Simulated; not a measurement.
# Calculations on AlSiH4OCl

## 1. Relaxation

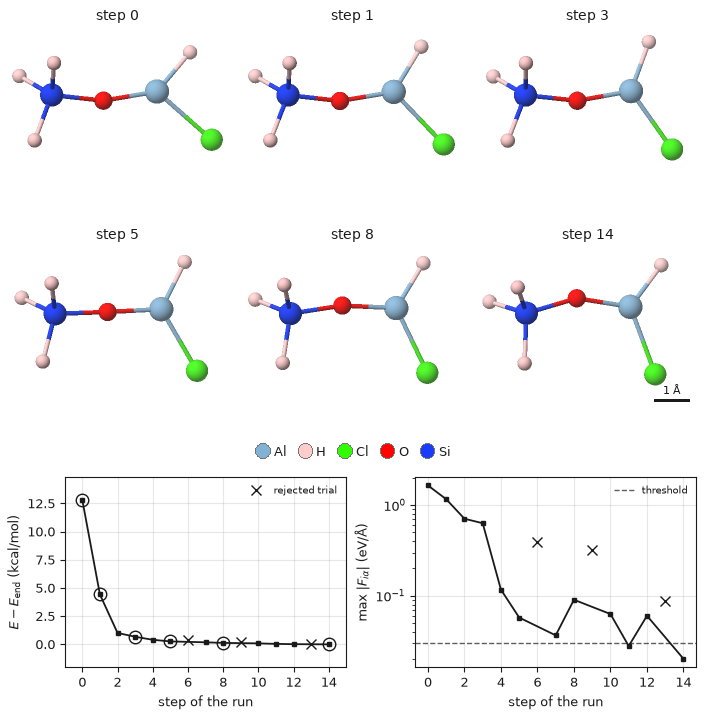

Frames of a relaxation of AlSiH4OCl, marked on the history of the run. A ball-and-stick model, seen at a tilt.

The run was meant to prepare an end point of a later path (reaction) calculation, from a guessed geometry; whether the relaxed structure still is that end point isn't judged here.

These are results of an electronic-structure code, RKS PBE0-D4/6-31G*, not measurements.

The input:
```yaml
crystal:
  periodic: [false, false, false]
  atoms:
    - { symbol: Al, position_ang: [0.195098, -0.111468, 0.377735] }
    - { symbol: H, position_ang: [0.706743, 0.238445, 1.795469] }
    - { symbol: Cl, position_ang: [2.168879, 0.394818, -0.37436] }
    - { symbol: O, position_ang: [-1.174229, -0.64903, -0.429357] }
    - { symbol: Si, position_ang: [-2.641376, -1.308175, -0.815765] }
    - { symbol: H, position_ang: [-2.891017, -2.506381, 0.031275] }
    - { symbol: H, position_ang: [-3.718279, -0.309375, -0.57667] }
    - { symbol: H, position_ang: [-2.652119, -1.709133, -2.246027] }
basis:
  gaussian: { orbitals: "6-31G*" }
hamiltonian:
  xc: pbe0
  dispersion: d4
relax:
  f_tol: 0.03
  max_steps: 50
output:
  orbitals: {}
```

Run as
```bash
dft run input.yaml --threads 1 --pin off --max-ram 2048MiB --backend cpu --events-out ev --progress --plain --runs-dir out
```

**Describe the path.**

Cl3 moves most after the best rigid fit: 0.93 Å. By element the largest moves are Cl 0.93 Å, O 0.63 Å, H 0.63 Å, Al 0.15 Å, Si 0.14 Å. Among the contacts that change: Al1–Cl3 2.172 → 2.099 Å, Al1–H2 1.547 → 1.571 Å, Al1–O4 1.678 → 1.689 Å, O4–Si5 1.654 → 1.648 Å. Among the angles between lasting bonds that change: H2–Al1–Cl3 87.9° → 120.2°, H2–Al1–O4 141.5° → 120.9°, Cl3–Al1–O4 130.5° → 118.9°. After 11 accepted moves (14 points after the start) the energy has fallen by 12.8 kcal/mol. The largest force component goes from 1.7 to 0.02 eV/Å. The line search rejected the trial steps at points 6, 9, 13 of the run, counted from 0. The forces were under the threshold at step 11 (counted from 0), but the run went on from there. From step 0 to 1: H2 moves most (0.20 Å), energy −8.39 kcal/mol. From step 1 to 3: H2 moves most (0.26 Å), energy −3.76 kcal/mol. From step 3 to 5: O4 moves most (0.23 Å), energy −0.41 kcal/mol. From step 5 to 8: O4 moves most (0.19 Å), energy −0.13 kcal/mol. From step 8 to 14: Cl3 moves most (0.23 Å), energy −0.13 kcal/mol.

## 2. Relaxation

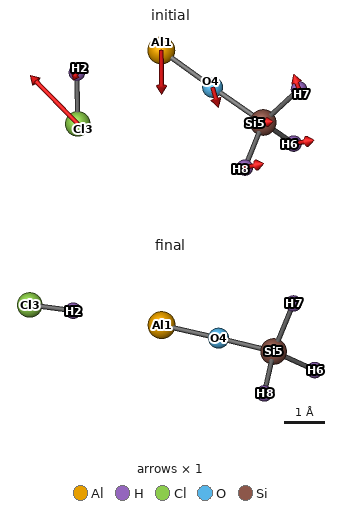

The structure of AlSiH4OCl before (top) and after (bottom) a relaxation, at one scale. The red arrows give the displacements, at their true length.

Style: ball-and-stick. Shown from a free direction.

The run was meant to prepare an end point of a later path (reaction) calculation, from a guessed geometry; whether the relaxed structure still is that end point isn't judged here.

Method: RKS PBE0-D4/6-31G*.

The input:
```yaml
crystal:
  periodic: [false, false, false]
  atoms:
    - { symbol: Al, position_ang: [-0.592439, 0.803433, 0.398565] }
    - { symbol: H, position_ang: [2.084723, 0.606698, 1.04278] }
    - { symbol: Cl, position_ang: [2.532558, -0.596229, 0.675768] }
    - { symbol: O, position_ang: [-1.720253, -0.291754, -0.278846] }
    - { symbol: Si, position_ang: [-2.81568, -1.367494, -0.876005] }
    - { symbol: H, position_ang: [-2.912595, -2.563665, 0.007545] }
    - { symbol: H, position_ang: [-4.163014, -0.735946, -0.966757] }
    - { symbol: H, position_ang: [-2.4196, -1.815343, -2.24075] }
basis:
  gaussian: { orbitals: "6-31G*" }
hamiltonian:
  xc: pbe0
  dispersion: d4
relax:
  f_tol: 0.03
  max_steps: 50
```

Launched with:
```bash
dft run input.yaml --threads 1 --pin off --max-ram 2048MiB --backend cpu --events-out ev --progress --plain --runs-dir out
```

Question: What changed between the two?

Answer: The atom that moves furthest after the best rigid fit is Cl3 (1.79 Å). By element the largest moves are Cl 1.79 Å, Al 1.19 Å, H 0.67 Å, O 0.56 Å, Si 0.32 Å. Near-neighbour distances that change, for instance: Al1–Cl3 3.435 → 3.951 Å, H2–Cl3 1.335 → 1.301 Å, Al1–O4 1.712 → 1.706 Å. After 18 accepted moves (20 points after the start) the energy has fallen by 0.126 eV. Largest force component: 1.1 eV/Å at the start, 0.024 eV/Å at the end. The line search rejected the trial steps at points 6, 18 of the run, counted from 0. The forces were under the threshold at step 11 (counted from 0), but the run went on from there. The run took 84 s on 1 thread of Arm Neoverse V1, with other jobs on the host, peak memory 0.18 GiB.

Limits of the set-up: the start holds two separate molecules, 2.8 Å apart at their closest, whose relative position is a soft coordinate.

## 3. Path

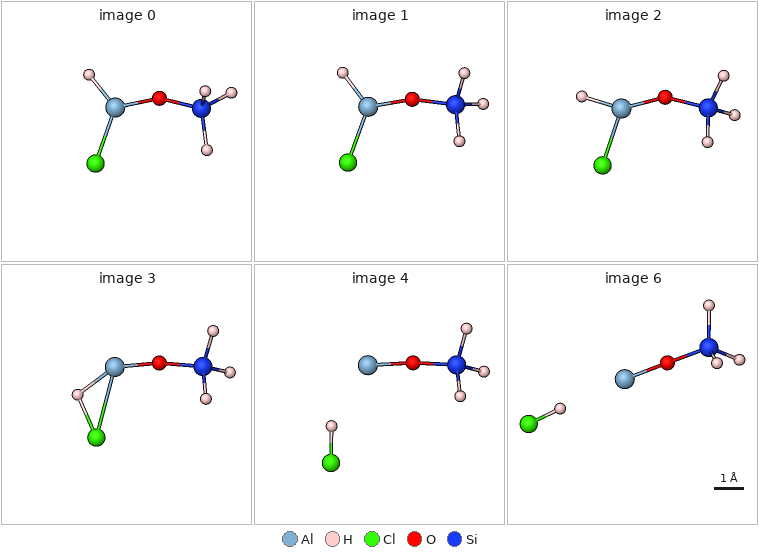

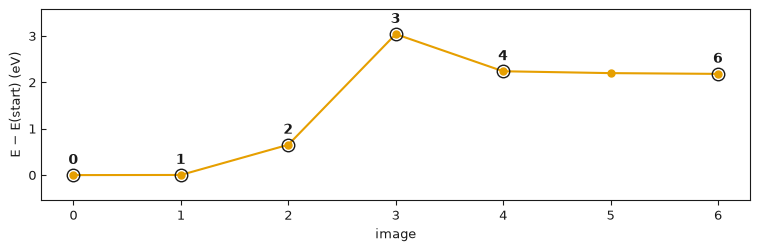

A nudged-elastic-band calculation for AlSiH₄OCl. Images are numbered from 0 (start) to 6 (end). The picture is a ball-and-stick view, seen from a free direction.

Theory: RKS PBE0-D4/6-31G*. Settings: 5 movable images; climbing image; force threshold 0.05 eV/Å; iteration limit 60; starting path through a guess of the saddle point.

What happens along the path, and what is the barrier?

Answer. Breaking: Al–Cl (2.10 → 3.95 Å), Al–H (1.57 → 2.65 Å). Forming: Cl–H (3.19 → 1.30 Å). The highest point, image 3, lies 3.04 eV above the start and 0.86 eV above the end; the end is at +2.18 eV relative to the start. The band converged in 27 iterations, with a climbing image at the top. At the top, the vibrational analysis gives one imaginary mode (1047i cm⁻¹), as a transition state must have.
